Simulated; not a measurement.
**Molecular dynamics, with input and output: GeH$_{6}$SO (part 1 of 3)**

System: GeH$_{6}$SO.
Method: RKS PBE0/def2-SVP.

It belongs to a series of runs on one base structure; here: dynamics from the highest image of the converged band.

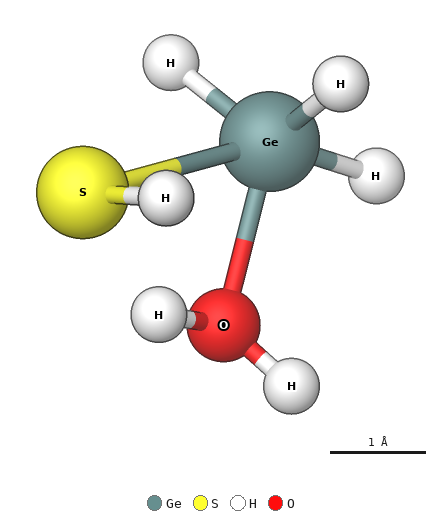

Figure 1. The input geometry (ball-and-stick view, seen at a tilt). Sticks mark near contacts. Bond lengths as drawn: Ge–H 1.53 to 1.56 Å, Ge–O 1.99 Å, Ge–S 2.74 Å, H–O 0.97 to 1.09 Å and H–S 1.35 Å.

### The input
```yaml
crystal:
  periodic: [false, false, false]
  atoms:
    - { symbol: Ge, position_ang: [-0.599002, 0.795224, -0.000573] }
    - { symbol: S, position_ang: [1.093374, -0.720872, 1.533505] }
    - { symbol: H, position_ang: [0.591875, 1.758327, -0.106518] }
    - { symbol: H, position_ang: [-1.519831, 0.852637, 1.216645] }
    - { symbol: H, position_ang: [-1.476377, 1.118475, -1.253795] }
    - { symbol: H, position_ang: [0.327156, -1.337645, 0.023908] }
    - { symbol: O, position_ang: [-0.431875, -1.062019, -0.702749] }
    - { symbol: H, position_ang: [2.195495, -0.23384, 0.921919] }
    - { symbol: H, position_ang: [-0.180813, -1.170288, -1.632341] }
basis:
  gaussian: { orbitals: def2-SVP }
hamiltonian:
  xc: pbe0
md:
  timestep: 0.5
  n_steps: 200
  ensemble: nve
  temperature: 300.0
  initial_velocities: maxwell_boltzmann
  seed: 9297
```

Machine: 2 threads of Arm Neoverse V1, 24 GiB of memory available, shared host.

Launch command:
```bash
dft run input.yaml --threads 2 --pin off --max-ram 3072MiB --backend cpu --events-out ev --progress --plain --runs-dir out
```

### Log
```
Engine: dft, aarch64-unknown-linux-gnu
Functional definition: PBE0
  parameter a = 0.25
  parameter kappa = 0.804
  parameter beta = 0.06672455060314922
  exchange = (1 - a)*pbe_x(kappa = kappa, mu = beta*pi^2/3) + a*exact_x
  correlation = pbe_c(beta = beta)
986 factors; integrals over basis functions are off by at most 3.0e-4 eV
mean field evaluation 1: about -69469.4687 eV, gradient 4.1e1 eV
mean field evaluation 2: about -69466.1799 eV, gradient 5.9e1 eV
mean field evaluation 4: about -69472.2738 eV, gradient 2.1e0 eV
mean field evaluation 8: about -69472.2968 eV, gradient 1.1e-1 eV
mean field evaluation 16: about -69472.2969 eV, gradient 7.8e-6 eV
mean field -69472.29686842 eV, -2553.0598199004 hartree, gradient 7.8e-6 eV, S^2 0.000000; 0 other end points of the search recorded, 0 dependent functions left out
the calculation of the forces begins
reference -69472.29689306 eV, -2553.0598208058 hartree; 31, 31 occupied and 63, 63 virtual orbitals, 986 factors
md step     0: t =     0.00 fs  T =   300.0 K  F+E_penalty+E_count = -69472.29686842 eV  E_kin = 0.271446 eV  conserved = -69472.02542242 eV  (26 SCF iters)
these checks for a lower state are left out or cut short: starts, cluster_reference, orbital_swaps, neighbouring_geometries, increment
986 factors; integrals over basis functions are off by at most 3.0e-4 eV
mean field -69472.28893572 eV, -2553.0595283791 hartree, gradient 8.6e-5 eV, S^2 0.000000; 0 other end points of the search recorded, 0 dependent functions left out
the calculation of the forces begins
reference -69472.28896043 eV, -2553.0595292871 hartree; 31, 31 occupied and 63, 63 virtual orbitals, 986 factors
md step     1: t =     0.50 fs  T =   291.5 K  F+E_penalty+E_count = -69472.28893572 eV  E_kin = 0.263710 eV  conserved = -69472.02522554 eV  (27 SCF iters)
[... from here on the SCF iterations and repeated set-up lines of each step are left out, up to the last step ...]
md step     2: t =     1.00 fs  T =   268.5 K  F+E_penalty+E_count = -69472.26772419 eV  E_kin = 0.242900 eV  conserved = -69472.02482408 eV  (27 SCF iters)
md step     3: t =     1.50 fs  T =   237.5 K  F+E_penalty+E_count = -69472.23926502 eV  E_kin = 0.214909 eV  conserved = -69472.02435591 eV  (26 SCF iters)
md step     4: t =     2.00 fs  T =   206.3 K  F+E_penalty+E_count = -69472.21063227 eV  E_kin = 0.186629 eV  conserved = -69472.02400338 eV  (26 SCF iters)
md step     5: t =     2.50 fs  T =   180.5 K  F+E_penalty+E_count = -69472.18718093 eV  E_kin = 0.163301 eV  conserved = -69472.02387957 eV  (26 SCF iters)
md step     6: t =     3.00 fs  T =   162.3 K  F+E_penalty+E_count = -69472.17081055 eV  E_kin = 0.146850 eV  conserved = -69472.02396072 eV  (27 SCF iters)
md step     7: t =     3.50 fs  T =   150.5 K  F+E_penalty+E_count = -69472.16029829 eV  E_kin = 0.136181 eV  conserved = -69472.02411752 eV  (26 SCF iters)
md step     8: t =     4.00 fs  T =   142.5 K  F+E_penalty+E_count = -69472.15320256 eV  E_kin = 0.128979 eV  conserved = -69472.02422372 eV  (27 SCF iters)
md step     9: t =     4.50 fs  T =   136.6 K  F+E_penalty+E_count = -69472.14779455 eV  E_kin = 0.123567 eV  conserved = -69472.02422783 eV  (27 SCF iters)
md step    10: t =     5.00 fs  T =   132.3 K  F+E_penalty+E_count = -69472.14389758 eV  E_kin = 0.119742 eV  conserved = -69472.02415534 eV  (27 SCF iters)
md step    11: t =     5.50 fs  T =   130.9 K  F+E_penalty+E_count = -69472.14254759 eV  E_kin = 0.118478 eV  conserved = -69472.02406932 eV  (27 SCF iters)
md step    12: t =     6.00 fs  T =   133.7 K  F+E_penalty+E_count = -69472.14503905 eV  E_kin = 0.121008 eV  conserved = -69472.02403067 eV  (27 SCF iters)
md step    13: t =     6.50 fs  T =   141.3 K  F+E_penalty+E_count = -69472.15195705 eV  E_kin = 0.127879 eV  conserved = -69472.02407814 eV  (26 SCF iters)
md step    14: t =     7.00 fs  T =   152.9 K  F+E_penalty+E_count = -69472.16255111 eV  E_kin = 0.138331 eV  conserved = -69472.02422035 eV  (26 SCF iters)
md step    15: t =     7.50 fs  T =   166.0 K  F+E_penalty+E_count = -69472.17460812 eV  E_kin = 0.150179 eV  conserved = -69472.02442930 eV  (27 SCF iters)
md step    16: t =     8.00 fs  T =   177.1 K  F+E_penalty+E_count = -69472.18490321 eV  E_kin = 0.160258 eV  conserved = -69472.02464566 eV  (27 SCF iters)
md step    17: t =     8.50 fs  T =   182.8 K  F+E_penalty+E_count = -69472.19019493 eV  E_kin = 0.165416 eV  conserved = -69472.02477942 eV  (27 SCF iters)
md step    18: t =     9.00 fs  T =   181.1 K  F+E_penalty+E_count = -69472.18860688 eV  E_kin = 0.163858 eV  conserved = -69472.02474884 eV  (30 SCF iters)
md step    19: t =     9.50 fs  T =   172.8 K  F+E_penalty+E_count = -69472.18085645 eV  E_kin = 0.156327 eV  conserved = -69472.02452919 eV  (27 SCF iters)
md step    20: t =    10.00 fs  T =   161.8 K  F+E_penalty+E_count = -69472.17055385 eV  E_kin = 0.146357 eV  conserved = -69472.02419715 eV  (31 SCF iters)
md step    21: t =    10.50 fs  T =   153.7 K  F+E_penalty+E_count = -69472.16296695 eV  E_kin = 0.139056 eV  conserved = -69472.02391124 eV  (30 SCF iters)
md step    22: t =    11.00 fs  T =   153.4 K  F+E_penalty+E_count = -69472.16260483 eV  E_kin = 0.138790 eV  conserved = -69472.02381452 eV  (30 SCF iters)
md step    23: t =    11.50 fs  T =   162.6 K  F+E_penalty+E_count = -69472.17108430 eV  E_kin = 0.147154 eV  conserved = -69472.02393028 eV  (29 SCF iters)
md step    24: t =    12.00 fs  T =   179.7 K  F+E_penalty+E_count = -69472.18677766 eV  E_kin = 0.162621 eV  conserved = -69472.02415617 eV  (29 SCF iters)
md step    25: t =    12.50 fs  T =   201.1 K  F+E_penalty+E_count = -69472.20633467 eV  E_kin = 0.181979 eV  conserved = -69472.02435533 eV  (29 SCF iters)
md step    26: t =    13.00 fs  T =   223.6 K  F+E_penalty+E_count = -69472.22675071 eV  E_kin = 0.202298 eV  conserved = -69472.02445282 eV  (29 SCF iters)
md step    27: t =    13.50 fs  T =   245.5 K  F+E_penalty+E_count = -69472.24657508 eV  E_kin = 0.222121 eV  conserved = -69472.02445437 eV  (29 SCF iters)
md step    28: t =    14.00 fs  T =   266.9 K  F+E_penalty+E_count = -69472.26587743 eV  E_kin = 0.241464 eV  conserved = -69472.02441320 eV  (29 SCF iters)
md step    29: t =    14.50 fs  T =   288.5 K  F+E_penalty+E_count = -69472.28543642 eV  E_kin = 0.261049 eV  conserved = -69472.02438770 eV  (29 SCF iters)
md step    30: t =    15.00 fs  T =   311.0 K  F+E_penalty+E_count = -69472.30580259 eV  E_kin = 0.281386 eV  conserved = -69472.02441628 eV  (28 SCF iters)
md step    31: t =    15.50 fs  T =   333.9 K  F+E_penalty+E_count = -69472.32665891 eV  E_kin = 0.302151 eV  conserved = -69472.02450785 eV  (28 SCF iters)
md step    32: t =    16.00 fs  T =   355.9 K  F+E_penalty+E_count = -69472.34665468 eV  E_kin = 0.322013 eV  conserved = -69472.02464129 eV  (28 SCF iters)
md step    33: t =    16.50 fs  T =   374.6 K  F+E_penalty+E_count = -69472.36374295 eV  E_kin = 0.338975 eV  conserved = -69472.02476754 eV  (28 SCF iters)
md step    34: t =    17.00 fs  T =   388.1 K  F+E_penalty+E_count = -69472.37597296 eV  E_kin = 0.351153 eV  conserved = -69472.02482023 eV  (28 SCF iters)
md step    35: t =    17.50 fs  T =   395.5 K  F+E_penalty+E_count = -69472.38255505 eV  E_kin = 0.357816 eV  conserved = -69472.02473877 eV  (28 SCF iters)
md step    36: t =    18.00 fs  T =   398.2 K  F+E_penalty+E_count = -69472.38479320 eV  E_kin = 0.360282 eV  conserved = -69472.02451164 eV  (28 SCF iters)
md step    37: t =    18.50 fs  T =   400.1 K  F+E_penalty+E_count = -69472.38623109 eV  E_kin = 0.362021 eV  conserved = -69472.02420993 eV  (28 SCF iters)
md step    38: t =    19.00 fs  T =   406.2 K  F+E_penalty+E_count = -69472.39149178 eV  E_kin = 0.367509 eV  conserved = -69472.02398259 eV  (26 SCF iters)
md step    39: t =    19.50 fs  T =   420.1 K  F+E_penalty+E_count = -69472.40403455 eV  E_kin = 0.380072 eV  conserved = -69472.02396214 eV  (28 SCF iters)
md step    40: t =    20.00 fs  T =   442.1 K  F+E_penalty+E_count = -69472.42418434 eV  E_kin = 0.400023 eV  conserved = -69472.02416182 eV  (28 SCF iters)
md step    41: t =    20.50 fs  T =   469.1 K  F+E_penalty+E_count = -69472.44893747 eV  E_kin = 0.424477 eV  conserved = -69472.02446009 eV  (28 SCF iters)
md step    42: t =    21.00 fs  T =   496.3 K  F+E_penalty+E_count = -69472.47375465 eV  E_kin = 0.449058 eV  conserved = -69472.02469657 eV  (28 SCF iters)
md step    43: t =    21.50 fs  T =   519.6 K  F+E_penalty+E_count = -69472.49497018 eV  E_kin = 0.470189 eV  conserved = -69472.02478097 eV  (28 SCF iters)
md step    44: t =    22.00 fs  T =   537.7 K  F+E_penalty+E_count = -69472.51121907 eV  E_kin = 0.486496 eV  conserved = -69472.02472306 eV  (28 SCF iters)
md step    45: t =    22.50 fs  T =   551.2 K  F+E_penalty+E_count = -69472.52335483 eV  E_kin = 0.498759 eV  conserved = -69472.02459545 eV  (28 SCF iters)
md step    46: t =    23.00 fs  T =   562.4 K  F+E_penalty+E_count = -69472.53337479 eV  E_kin = 0.508897 eV  conserved = -69472.02447780 eV  (28 SCF iters)
md step    47: t =    23.50 fs  T =   573.3 K  F+E_penalty+E_count = -69472.54317413 eV  E_kin = 0.518749 eV  conserved = -69472.02442503 eV  (28 SCF iters)
md step    48: t =    24.00 fs  T =   584.9 K  F+E_penalty+E_count = -69472.55366497 eV  E_kin = 0.529210 eV  conserved = -69472.02445491 eV  (28 SCF iters)
md step    49: t =    24.50 fs  T =   596.7 K  F+E_penalty+E_count = -69472.56445991 eV  E_kin = 0.539906 eV  conserved = -69472.02455376 eV  (28 SCF iters)
md step    50: t =    25.00 fs  T =   607.2 K  F+E_penalty+E_count = -69472.57409005 eV  E_kin = 0.549411 eV  conserved = -69472.02467929 eV  (28 SCF iters)
md step    51: t =    25.50 fs  T =   614.4 K  F+E_penalty+E_count = -69472.58067778 eV  E_kin = 0.555908 eV  conserved = -69472.02477027 eV  (28 SCF iters)
md step    52: t =    26.00 fs  T =   616.9 K  F+E_penalty+E_count = -69472.58291038 eV  E_kin = 0.558147 eV  conserved = -69472.02476379 eV  (28 SCF iters)
md step    53: t =    26.50 fs  T =   614.9 K  F+E_penalty+E_count = -69472.58101262 eV  E_kin = 0.556383 eV  conserved = -69472.02462915 eV  (28 SCF iters)
md step    54: t =    27.00 fs  T =   610.9 K  F+E_penalty+E_count = -69472.57718191 eV  E_kin = 0.552775 eV  conserved = -69472.02440707 eV  (28 SCF iters)
md step    55: t =    27.50 fs  T =   608.6 K  F+E_penalty+E_count = -69472.57491176 eV  E_kin = 0.550695 eV  conserved = -69472.02421647 eV  (28 SCF iters)
md step    56: t =    28.00 fs  T =   611.2 K  F+E_penalty+E_count = -69472.57717596 eV  E_kin = 0.552989 eV  conserved = -69472.02418722 eV  (28 SCF iters)
md step    57: t =    28.50 fs  T =   619.1 K  F+E_penalty+E_count = -69472.58450634 eV  E_kin = 0.560155 eV  conserved = -69472.02435144 eV  (26 SCF iters)
md step    58: t =    29.00 fs  T =   629.9 K  F+E_penalty+E_count = -69472.59453601 eV  E_kin = 0.569937 eV  conserved = -69472.02459905 eV  (28 SCF iters)
md step    59: t =    29.50 fs  T =   639.7 K  F+E_penalty+E_count = -69472.60361164 eV  E_kin = 0.578849 eV  conserved = -69472.02476255 eV  (28 SCF iters)
md step    60: t =    30.00 fs  T =   646.0 K  F+E_penalty+E_count = -69472.60926620 eV  E_kin = 0.584517 eV  conserved = -69472.02474930 eV  (28 SCF iters)
md step    61: t =    30.50 fs  T =   648.8 K  F+E_penalty+E_count = -69472.61162972 eV  E_kin = 0.587030 eV  conserved = -69472.02459988 eV  (28 SCF iters)
md step    62: t =    31.00 fs  T =   650.4 K  F+E_penalty+E_count = -69472.61290060 eV  E_kin = 0.588466 eV  conserved = -69472.02443449 eV  (28 SCF iters)
md step    63: t =    31.50 fs  T =   653.4 K  F+E_penalty+E_count = -69472.61558997 eV  E_kin = 0.591231 eV  conserved = -69472.02435879 eV  (28 SCF iters)
md step    64: t =    32.00 fs  T =   659.2 K  F+E_penalty+E_count = -69472.62090769 eV  E_kin = 0.596501 eV  conserved = -69472.02440674 eV  (28 SCF iters)
md step    65: t =    32.50 fs  T =   667.1 K  F+E_penalty+E_count = -69472.62817247 eV  E_kin = 0.603627 eV  conserved = -69472.02454509 eV  (28 SCF iters)
md step    66: t =    33.00 fs  T =   674.7 K  F+E_penalty+E_count = -69472.63523781 eV  E_kin = 0.610525 eV  conserved = -69472.02471298 eV  (28 SCF iters)
md step    67: t =    33.50 fs  T =   679.2 K  F+E_penalty+E_count = -69472.63940295 eV  E_kin = 0.614551 eV  conserved = -69472.02485183 eV  (28 SCF iters)
md step    68: t =    34.00 fs  T =   678.0 K  F+E_penalty+E_count = -69472.63835681 eV  E_kin = 0.613444 eV  conserved = -69472.02491250 eV  (28 SCF iters)
md step    69: t =    34.50 fs  T =   669.9 K  F+E_penalty+E_count = -69472.63101910 eV  E_kin = 0.606169 eV  conserved = -69472.02484980 eV  (28 SCF iters)
md step    70: t =    35.00 fs  T =   656.1 K  F+E_penalty+E_count = -69472.61828561 eV  E_kin = 0.593649 eV  conserved = -69472.02463652 eV  (28 SCF iters)
md step    71: t =    35.50 fs  T =   640.1 K  F+E_penalty+E_count = -69472.60343924 eV  E_kin = 0.579143 eV  conserved = -69472.02429651 eV  (28 SCF iters)
md step    72: t =    36.00 fs  T =   627.5 K  F+E_penalty+E_count = -69472.59169193 eV  E_kin = 0.567751 eV  conserved = -69472.02394071 eV  (28 SCF iters)
md step    73: t =    36.50 fs  T =   624.1 K  F+E_penalty+E_count = -69472.58845451 eV  E_kin = 0.564723 eV  conserved = -69472.02373161 eV  (28 SCF iters)
md step    74: t =    37.00 fs  T =   633.4 K  F+E_penalty+E_count = -69472.59689523 eV  E_kin = 0.573116 eV  conserved = -69472.02377880 eV  (28 SCF iters)
md step    75: t =    37.50 fs  T =   654.6 K  F+E_penalty+E_count = -69472.61631142 eV  E_kin = 0.592257 eV  conserved = -69472.02405420 eV  (28 SCF iters)
md step    76: t =    38.00 fs  T =   683.2 K  F+E_penalty+E_count = -69472.64254668 eV  E_kin = 0.618133 eV  conserved = -69472.02441380 eV  (26 SCF iters)
md step    77: t =    38.50 fs  T =   713.3 K  F+E_penalty+E_count = -69472.67011601 eV  E_kin = 0.645405 eV  conserved = -69472.02471089 eV  (28 SCF iters)
md step    78: t =    39.00 fs  T =   740.0 K  F+E_penalty+E_count = -69472.69443992 eV  E_kin = 0.669561 eV  conserved = -69472.02487891 eV  (28 SCF iters)
md step    79: t =    39.50 fs  T =   760.4 K  F+E_penalty+E_count = -69472.71292657 eV  E_kin = 0.687995 eV  conserved = -69472.02493177 eV  (28 SCF iters)
md step    80: t =    40.00 fs  T =   773.6 K  F+E_penalty+E_count = -69472.72483647 eV  E_kin = 0.699925 eV  conserved = -69472.02491124 eV  (28 SCF iters)
md step    81: t =    40.50 fs  T =   780.0 K  F+E_penalty+E_count = -69472.73064879 eV  E_kin = 0.705800 eV  conserved = -69472.02484837 eV  (28 SCF iters)
md step    82: t =    41.00 fs  T =   781.2 K  F+E_penalty+E_count = -69472.73155402 eV  E_kin = 0.706803 eV  conserved = -69472.02475141 eV  (28 SCF iters)
md step    83: t =    41.50 fs  T =   778.7 K  F+E_penalty+E_count = -69472.72924178 eV  E_kin = 0.704617 eV  conserved = -69472.02462508 eV  (28 SCF iters)
md step    84: t =    42.00 fs  T =   775.0 K  F+E_penalty+E_count = -69472.72576138 eV  E_kin = 0.701273 eV  conserved = -69472.02448861 eV  (28 SCF iters)
md step    85: t =    42.50 fs  T =   772.4 K  F+E_penalty+E_count = -69472.72322268 eV  E_kin = 0.698850 eV  conserved = -69472.02437269 eV  (28 SCF iters)
md step    86: t =    43.00 fs  T =   772.6 K  F+E_penalty+E_count = -69472.72338506 eV  E_kin = 0.699091 eV  conserved = -69472.02429398 eV  (28 SCF iters)
md step    87: t =    43.50 fs  T =   777.2 K  F+E_penalty+E_count = -69472.72745573 eV  E_kin = 0.703216 eV  conserved = -69472.02424008 eV  (28 SCF iters)
md step    88: t =    44.00 fs  T =   787.0 K  F+E_penalty+E_count = -69472.73627200 eV  E_kin = 0.712079 eV  conserved = -69472.02419313 eV  (27 SCF iters)
md step    89: t =    44.50 fs  T =   802.7 K  F+E_penalty+E_count = -69472.75049833 eV  E_kin = 0.726320 eV  conserved = -69472.02417883 eV  (28 SCF iters)
md step    90: t =    45.00 fs  T =   824.4 K  F+E_penalty+E_count = -69472.77018102 eV  E_kin = 0.745911 eV  conserved = -69472.02427024 eV  (24 SCF iters)
md step    91: t =    45.50 fs  T =   850.1 K  F+E_penalty+E_count = -69472.79368138 eV  E_kin = 0.769170 eV  conserved = -69472.02451179 eV  (24 SCF iters)
md step    92: t =    46.00 fs  T =   875.6 K  F+E_penalty+E_count = -69472.81709925 eV  E_kin = 0.792261 eV  conserved = -69472.02483871 eV  (24 SCF iters)
md step    93: t =    46.50 fs  T =   895.4 K  F+E_penalty+E_count = -69472.83528605 eV  E_kin = 0.810184 eV  conserved = -69472.02510211 eV  (24 SCF iters)
md step    94: t =    47.00 fs  T =   905.1 K  F+E_penalty+E_count = -69472.84408805 eV  E_kin = 0.818913 eV  conserved = -69472.02517516 eV  (24 SCF iters)
md step    95: t =    47.50 fs  T =   903.2 K  F+E_penalty+E_count = -69472.84227824 eV  E_kin = 0.817246 eV  conserved = -69472.02503272 eV  (24 SCF iters)
md step    96: t =    48.00 fs  T =   892.2 K  F+E_penalty+E_count = -69472.83199006 eV  E_kin = 0.807246 eV  conserved = -69472.02474382 eV  (25 SCF iters)
md step    97: t =    48.50 fs  T =   876.7 K  F+E_penalty+E_count = -69472.81769249 eV  E_kin = 0.793276 eV  conserved = -69472.02441690 eV  (24 SCF iters)
md step    98: t =    49.00 fs  T =   862.4 K  F+E_penalty+E_count = -69472.80449958 eV  E_kin = 0.780348 eV  conserved = -69472.02415139 eV  (24 SCF iters)
md step    99: t =    49.50 fs  T =   853.8 K  F+E_penalty+E_count = -69472.79657568 eV  E_kin = 0.772561 eV  conserved = -69472.02401461 eV  (23 SCF iters)
md step   100: t =    50.00 fs  T =   853.2 K  F+E_penalty+E_count = -69472.79603337 eV  E_kin = 0.771997 eV  conserved = -69472.02403599 eV  (23 SCF iters)
md step   101: t =    50.50 fs  T =   860.1 K  F+E_penalty+E_count = -69472.80245203 eV  E_kin = 0.778246 eV  conserved = -69472.02420596 eV  (23 SCF iters)
md step   102: t =    51.00 fs  T =   871.5 K  F+E_penalty+E_count = -69472.81306295 eV  E_kin = 0.788591 eV  conserved = -69472.02447226 eV  (27 SCF iters)
md step   103: t =    51.50 fs  T =   882.9 K  F+E_penalty+E_count = -69472.82363442 eV  E_kin = 0.798895 eV  conserved = -69472.02473957 eV  (23 SCF iters)
md step   104: t =    52.00 fs  T =   889.8 K  F+E_penalty+E_count = -69472.82997500 eV  E_kin = 0.805072 eV  conserved = -69472.02490286 eV  (27 SCF iters)
md step   105: t =    52.50 fs  T =   889.3 K  F+E_penalty+E_count = -69472.82958975 eV  E_kin = 0.804699 eV  conserved = -69472.02489105 eV  (27 SCF iters)
md step   106: t =    53.00 fs  T =   881.9 K  F+E_penalty+E_count = -69472.82271348 eV  E_kin = 0.797987 eV  conserved = -69472.02472618 eV  (27 SCF iters)
md step   107: t =    53.50 fs  T =   870.3 K  F+E_penalty+E_count = -69472.81195135 eV  E_kin = 0.787436 eV  conserved = -69472.02451511 eV  (27 SCF iters)
```

The PBE0/def2-SVP dynamics run behind this (9 atoms in its input) needed 7.6 min of wall time on 2 threads of Arm Neoverse V1. The machine was shared, and the program was a development build.
